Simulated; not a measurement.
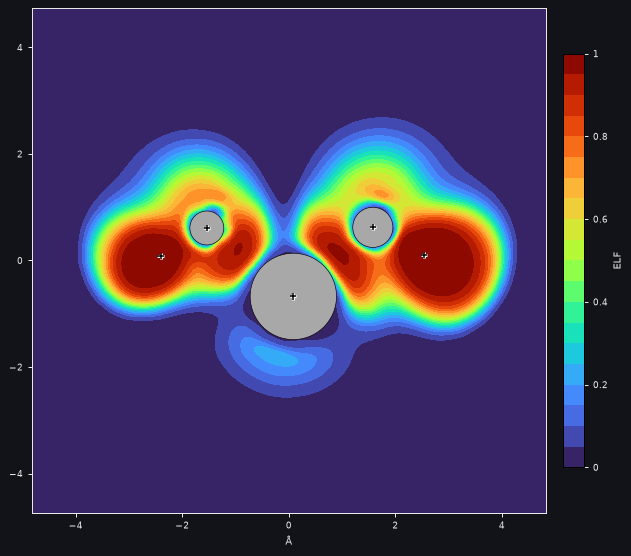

The ELF on a plane through atoms (crosses mark nuclei in the plane; grey discs cover the cores).

The calculation used RKS PBE0-D4/def2-TZVPP.

Candidates:
A. C2H6MgO (SMILES C[CH2][Mg][OH])
B. C2H10AlN (SMILES [CH3][AlH-]([CH3])[NH3+])
C. C2H8GaN (SMILES C[N](C)[GaH2])

Question: Which system is this?

Answer: Candidate B: C2H10AlN on the plane of atoms C1, Al2 and N4, which holds C, Al, N and H. C–Al (1.98 Å): the ELF peaks at about 0.95 between the atoms: a shared but strongly polarised pair. Al–N (2.07 Å): the ELF peaks at about 0.95 in the valence shell of N, 0.7 Å from its nucleus, and is about 0.75 at the midpoint.

Timing: 3 timed runs behind this (PBE0-D4/def2-TZVPP single point) took 1.7 to 3.2 s of wall time each, on 4 threads of Arm Neoverse V1 or Arm Neoverse V2. Shared hosts; development build.
